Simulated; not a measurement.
# A hypothetical structure for As3P, part 2 of 2

This structure for As3P is made up. Its elements were placed in a known structure type with a cell scaled to their sizes. What cell does the guess relax to, and how far off was it?

DFT, r2SCAN, plane-wave PAW, files of the set soft_1, scalar-relativistic, no spin, cell and ions relaxed at zero pressure; PAW set soft_1 (the session's first sound run).

So far: The starting structure; Relaxing cell and atoms.

**3. Electronic structure of the relaxed cell**

With the geometry fixed, one more self-consistent run, with a narrower smearing and the mesh shown in its input, gives the bands, and its pressure, and its forces where symmetry allows any, show how far the geometry depends on these settings.

This step: DFT, r2SCAN, plane-wave PAW, files of the set soft_1, scalar-relativistic, no spin, bands and density of states at the relaxed cell; PAW set soft_1.

File input.yaml:

```yaml
crystal:
  lattice:
    - [4.8949426883, -4.4065336485, 0.095729787]
    - [4.8949426883, 4.4065336485, 0.095729787]
    - [-0.0199392184, 0.0, 5.802859916]
  atoms:
    - { symbol: As, position: [0.7836586318, 0.508468023, 0.2474727579] }
    - { symbol: As, position: [0.491531977, 0.2163413682, 0.7525272421] }
    - { symbol: As, position: [0.2163413682, 0.491531977, 0.7525272421] }
    - { symbol: As, position: [0.508468023, 0.7836586318, 0.2474727579] }
    - { symbol: As, position: [0.139008393, 0.139008393, 0.7482084057] }
    - { symbol: As, position: [0.860991607, 0.860991607, 0.2517915943] }
    - { symbol: P, position: [0.2874196213, 0.2874196213, 0.4320184741] }
    - { symbol: P, position: [0.7125803787, 0.7125803787, 0.5679815259] }
kpoints:
  mp_grid: { grid: [6, 6, 6] }
  band_path:
    path:
      - [[0.0, 0.0, 0.0], [-0.49388817, -0.49388817, -0.55054622], [-0.43590436, -0.43590436, -0.59054972], [-0.5, -0.5, -0.5], [-0.55293443, -0.44706557, -0.5]]
      - [[-0.44706557, 0.44706557, 0.5], [0.0, 0.0, 0.5], [-0.55187198, -0.55187198, 0.48945728], [-0.56409564, -0.56409564, -0.40945028]]
      - [[-0.44812802, 0.55187198, -0.48945728], [-0.50611183, 0.49388817, -0.44945378], [-0.5, 0.5, 0.0], [0.0, 0.0, 0.0], [-0.5, 0.0, -0.5]]
      - [[-0.5, 0.0, 0.0], [0.0, 0.0, 0.0]]
    npoints: 6
scf:
  occupations: { method: fermi_dirac, width: 0.03 }
  n_extra_bands: 12
hamiltonian:
  xc: r2scan
  pseudopotentials: { kind: paw, paw: { folder: soft_1 } }
output:
  forces: true
  stress: true
  write_bands: true
  dos: { projected: true }
  write_density: true
  write_potential: true
  elf: true
  volumetric_format: npy
```

On the command line:

```
dft run input.yaml --threads 4 --pin off --max-ram 10240MiB --backend cpu --events-out ev --progress --plain --runs-dir out
```

Numbers of over 12 decimals in the logs are rounded to 6 here.

The log of the run:

```text
[...]
Crystal: 8 atoms, lattice volume = 250.349 Å³
Basis set: ecut = 500 eV, 6343 PW (Γ), exchange–correlation on 200×200×180 points (64 copies of the dense FFT grid, shifted against one another)
Bands: 62, of which v1, the nominal top of the filled ones, is band 50 counted from 1 (49 counted from 0)
Symmetry: 4 space group operations
[...]
k-points: 68 of 216
[...]
SCF iter   9: F=-30704.572369 eV  HF=-30704.572369 eV  |F-HF|=2.89e-8  |Δ(HF+E_count)|=   1.43e-7  Δρ=4.17e-6  dr2=7.10e-8  dr2_τ=1.11e-9  ethr=1.00e-10  ⟨swp⟩=15.3  Hψ=33212  notcnv=0
SCF 1 converged in 9 iterations: F = -30704.572369 eV  dr2 = 7.10e-8
[...]
NSCF: frozen V_eff on 76 k-points
SCF converged after 9 iterations
Free energy (F): -30704.572369 eV
[...]
Internal energy: -30704.572369 eV  (E = F + TS)
E sigma→0 (E₀):  -30704.572369 eV
Fermi energy:    4.459598 eV
[...]
--- Forces (eV/Å), atoms counted from 1 ---
  atom   1  As     0.00239753    -0.00042017    -0.00057434
  atom   2  As    -0.00239753    -0.00042017     0.00057434
  atom   3  As    -0.00239753     0.00042017     0.00057434
  atom   4  As     0.00239753     0.00042017    -0.00057434
  atom   5  As     0.00566691    -0.00000000    -0.00045220
  atom   6  As    -0.00566691     0.00000000     0.00045220
  atom   7  P     -0.00198834     0.00000000     0.00242996
  atom   8  P      0.00198834    -0.00000000    -0.00242996
  max |Σ_I F_I| component: 8.67e-19 eV/Å
--- Stress (GPa, compression-positive) ---
       -0.021360      -0.000000       0.001975
       -0.000000      -0.013965       0.000000
        0.001975       0.000000      -0.008053
  P = ⅓ Tr σ = -0.0145 GPa (-0.145 kbar)
--- Band table (eV; the first three rows and the last of 68) ---
  k-point 0: bands = [... 46 lower, 2.3253, 2.4652, 2.6601, 2.7180, 5.7372, 6.3287, 6.6671, 6.7060, ... 8 higher]
  k-point 1: bands = [... 46 lower, 2.0208, 2.3395, 2.7654, 2.8435, 5.9574, 6.4915, 6.6742, 7.1510, ... 8 higher]
  k-point 2: bands = [... 46 lower, 1.9447, 2.1715, 2.7608, 2.9191, 6.4940, 6.8278, 7.0498, 7.1804, ... 8 higher]
  k-point 67: bands = [... 46 lower, 2.4230, 2.4418, 2.4703, 2.7055, 6.1791, 6.3017, 6.3931, 6.9003, ... 8 higher]
```

The job ended after 55 s (4 threads of Arm Neoverse V2, shared host; peak memory 1.8 GiB; 3.6 min of CPU time).

Numbers from this step:

| Item | Value |
| --- | --- |
| Fermi energy | 4.460 eV |
| gap by band count | 2.568 eV |
| pressure | -0.01446 GPa |
| gap on the k-mesh | 2.568 eV |

From bands.tsv. The electronic bands at the labelled points (eV, zero at the valence top; v1 is the highest filled band, c1 the lowest empty one):

| point | v4 | v3 | v2 | v1 | c1 | c2 | c3 | c4 |
| --- | --- | --- | --- | --- | --- | --- | --- | --- |
| Γ | -0.84 | -0.70 | -0.51 | -0.45 | 2.57 | 3.16 | 3.50 | 3.54 |
| Y | -0.75 | -0.75 | -0.67 | -0.45 | 2.97 | 3.13 | 3.26 | 3.71 |
| F | -0.88 | -0.74 | -0.56 | -0.35 | 2.97 | 3.10 | 3.26 | 3.60 |
| L | -0.75 | -0.73 | -0.70 | -0.46 | 3.01 | 3.13 | 3.22 | 3.73 |
| I | -0.73 | -0.71 | -0.69 | -0.49 | 3.04 | 3.20 | 3.26 | 3.67 |
| jump to I1 | -0.73 | -0.71 | -0.69 | -0.49 | 3.04 | 3.20 | 3.26 | 3.67 |
| Z | -0.98 | -0.96 | -0.42 | -0.26 | 3.60 | 3.74 | 3.77 | 4.35 |
| H | -0.80 | -0.70 | -0.61 | -0.43 | 3.04 | 3.13 | 3.25 | 3.70 |
| F1 | -0.88 | -0.74 | -0.56 | -0.35 | 2.97 | 3.10 | 3.26 | 3.60 |
| jump to H1 | -0.80 | -0.70 | -0.61 | -0.43 | 3.04 | 3.13 | 3.25 | 3.70 |
| Y1 | -0.75 | -0.75 | -0.67 | -0.45 | 2.97 | 3.13 | 3.26 | 3.71 |
| X | -0.77 | -0.68 | -0.35 | -0.27 | 2.57 | 3.06 | 3.33 | 3.41 |
| Γ | -0.84 | -0.70 | -0.51 | -0.45 | 2.57 | 3.16 | 3.50 | 3.54 |
| N | -0.87 | -0.52 | -0.50 | 0.00 | 2.87 | 3.25 | 3.60 | 3.65 |
| jump to M | -0.77 | -0.64 | -0.43 | -0.41 | 3.09 | 3.17 | 3.47 | 3.73 |
| Γ | -0.84 | -0.70 | -0.51 | -0.45 | 2.57 | 3.16 | 3.50 | 3.54 |

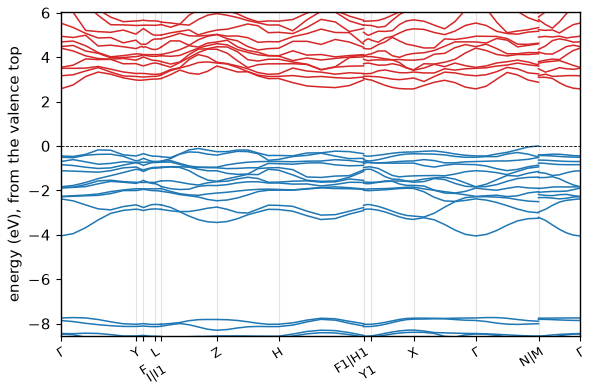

Electronic bands along the path; lines of filled and empty bands in two colours.

States per cell as run, both spins, in windows of 1 eV, from dos.tsv (zero at the valence-band top): Near the top, bands beyond those computed are missing, so counts there can be too low.

```
from  to  total
  -8  -7   3.14
  -7  -6   0.00
  -6  -5   0.00
  -5  -4   0.00
  -4  -3   2.11
  -3  -2   5.52
  -2  -1   8.90
  -1   0   7.46
   0   1   0.00
   1   2   0.00
   2   3   0.56
   3   4   8.51
   4   5   7.81
   5   6   5.11
   6   7   2.01
```

A further 72.9 states lie below the table's range.

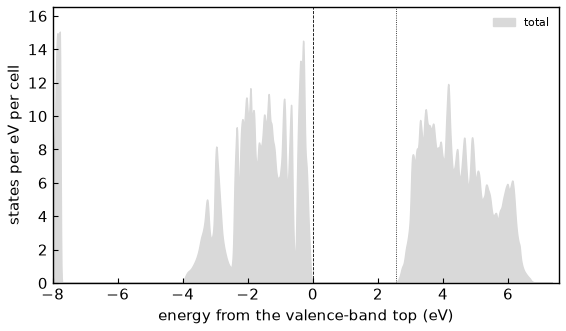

Total density of states, smoothed over about 0.04 eV. The dotted line marks the lowest empty level found on the path.

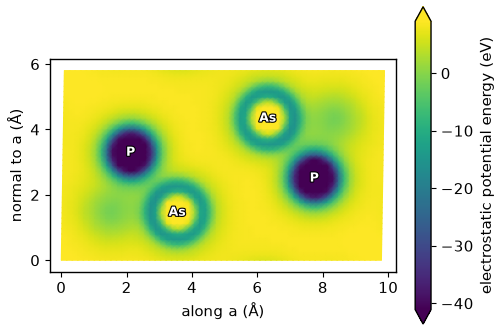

Electrostatic potential energy in the ac plane of the conventional cell at fractional y = 0.500, with atoms of As and P within 0.2 Å of it. With pseudopotentials it is smooth inside the atoms' cores, unlike the true potential.

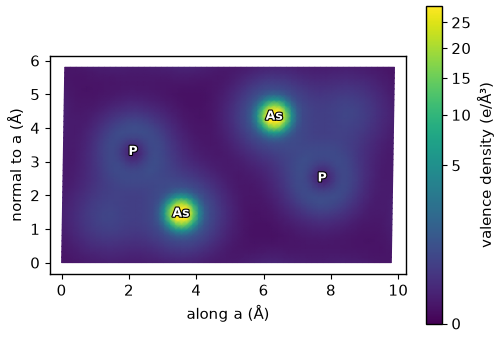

Valence density in the ac plane of the conventional cell at fractional y = 0.500, with atoms of As and P within 0.2 Å of it. It is the smooth field of the valence electrons, not physical close to the nuclei. The colour scale is stretched toward low values.

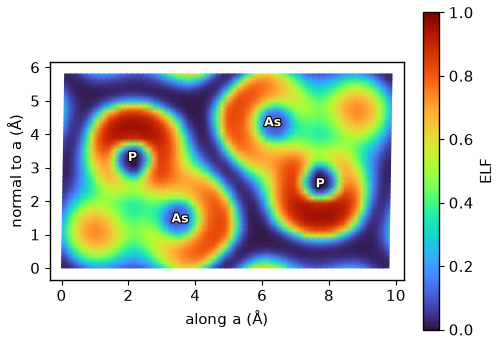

ELF in the ac plane of the conventional cell at fractional y = 0.500, with atoms of As and P within 0.2 Å of it. It is the smooth field of the valence electrons, not physical close to the nuclei.

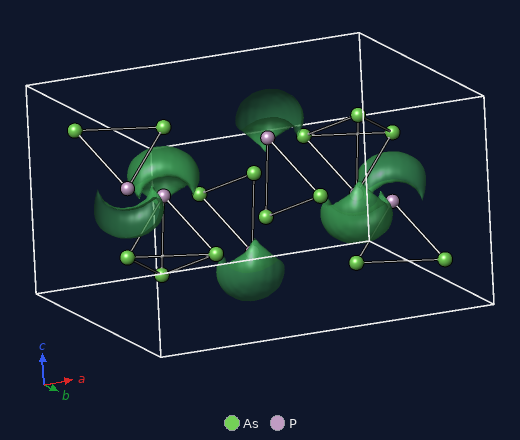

Surface of ELF = 0.85.

**4. What came out**

* space group, relaxed: C2/m
* conventional cell: a = 9.792, b = 8.813, c = 5.803 Å; α = 90.0°, β = 90.9°, γ = 90.0°
* volume per atom: 31.29 Å³ (guess 31.01)

In words: As3P relaxes to C2/m with a = 9.792, b = 8.813 and c = 5.803 Å. The guessed volume was near the relaxed one. The space group C2/m was held in the relaxation, so the end point is a stationary structure within it and may be a saddle against distortions or other arrangements. It has an indirect Kohn–Sham gap of 2.57 eV, which semilocal functionals understate. On the 6×6×6 mesh with the narrower smearing (relaxed on 4×4×5) the largest force component is 0.006 eV/Å and the largest stress component is 0.021 GPa, within the relaxation's thresholds of 0.015 eV/Å and 0.05 GPa. The cutoff wasn't tested. No dispersion term is used, so weakly bound directions may come out too long. Nothing here tests whether the compound is stable against decomposition.

[Logs are printed without paths, hosts, clocks, repeated set-up lines and the standing remarks that a program may print on its own settings, such as how far it seeks lower states.]

[Hosts, paths, dates, database ids (printed as entryN), source tags and the programs' standing remarks are cut or masked in the printed files.]
